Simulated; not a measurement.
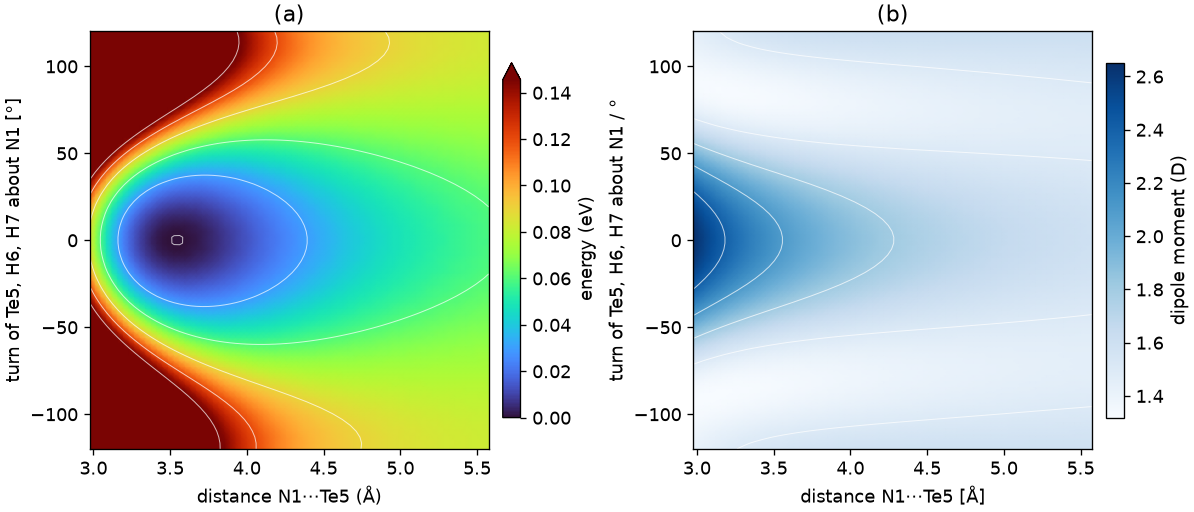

The pair H₃N···H₂Te. The turn is about an axis along (−0.78, −0.62, −0.09) in the frame of the relaxed pair, normal to the line between the partners. Coordinates scanned: (1) distance N1···Te5; (2) turn of Te5, H6, H7 about N1. The grid has 15 × 15 points. Points are written as (first, second). All energies are given in eV relative to the lowest grid point. Computed with RHF/def2-TZVPD.

Panel (a) is the energy; panel (b) is the computed dipole moment, in D.

Drawn: a smooth colour map with a few white contour lines, one colour for all values above the top of the scale. Between grid points the surface is interpolated.

> How does the dipole moment vary over the map, and what is it at the lowest grid point?

Leaving out the highest fifth of the energies, it runs from 1.35 D at (3.592 Å, −85.7°) to 2.65 D at (2.976 Å, 0.0°). At the lowest grid point, (3.592 Å, 0.0°), it is 2.08 D.

Timing: the run behind this (7 atoms in its input) took 8.3 min on one thread of Arm Neoverse V1. The command was `dft run input.yaml --threads 1 --pin off --max-ram 2560MiB --backend cpu --events-out ev --progress --plain --runs-dir out`. The host was shared, so the time is rough. The program was a development build.
